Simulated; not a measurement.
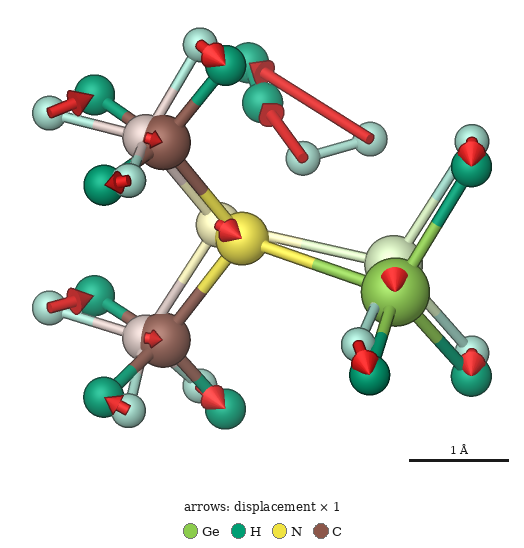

This is a relaxation of C$_{2}$H$_{11}$GeN (started from a transition state, displaced along its imaginary mode). The starting structure is drawn faded, the final one solid; red arrows show the displacements, at their true length. The two geometries are superimposed by the best rigid fit.

Style: ball-and-stick. Shown at a tilt.

All numbers below come from RKS PBE0-D4/def2-TZVP.

The input:
```yaml
crystal:
  periodic: [false, false, false]
  atoms:
    - {symbol: Ge, position_ang: [-0.065713, 1.503280, -0.598910]}
    - {symbol: H, position_ang: [-1.438468, -0.024058, -1.680054]}
    - {symbol: H, position_ang: [0.491378, 1.659817, -2.030029]}
    - {symbol: H, position_ang: [-1.417488, 2.223677, -0.403069]}
    - {symbol: H, position_ang: [0.943247, 2.082967, 0.384312]}
    - {symbol: H, position_ang: [-1.047138, -0.352153, -1.106720]}
    - {symbol: N, position_ang: [-0.071066, -0.313657, 0.024687]}
    - {symbol: C, position_ang: [1.169123, -1.019641, -0.198350]}
    - {symbol: C, position_ang: [-0.640498, -0.485907, 1.340813]}
    - {symbol: H, position_ang: [1.408055, -1.014357, -1.269360]}
    - {symbol: H, position_ang: [1.078986, -2.068191, 0.112643]}
    - {symbol: H, position_ang: [2.009001, -0.574595, 0.349358]}
    - {symbol: H, position_ang: [-1.670384, -0.107233, 1.348494]}
    - {symbol: H, position_ang: [-0.069303, 0.039047, 2.116428]}
    - {symbol: H, position_ang: [-0.679631, -1.549195, 1.609658]}
basis:
  gaussian: {orbitals: def2-TZVP}
hamiltonian: {xc: pbe0, dispersion: d4}
relax: {f_tol: 0.005, max_steps: 200}
```

Command:
```bash
dft run in.yaml --threads 8 --pin off --events-out ev --progress --plain --max-ram 19148MiB
```

Describe the change and its energy.

The energy falls by 110.4 kJ/mol in 25 geometry steps. Largest force component: 1.7 eV/Å at the start, 0.0027 eV/Å at the end. The largest move after the best rigid fit is that of H2, 1.87 Å. Largest moves by element: H 1.87 Å, Ge 0.51 Å, N 0.35 Å, C 0.19 Å. Some distances before and after: Ge1–H2 2.321 → 4.481 Å, Ge1–H6 2.160 → 3.741 Å, H6–N7 1.495 → 2.514 Å, Ge1–N7 1.921 → 1.842 Å. Bond angles that change, for instance: H5–Ge1–N7 98.8° → 112.6°, H3–Ge1–N7 113.4° → 106.9°, Ge1–N7–C8 114.2° → 116.7°. Cost: 62 s on 8 threads of Arm Neoverse V2 (shared host).
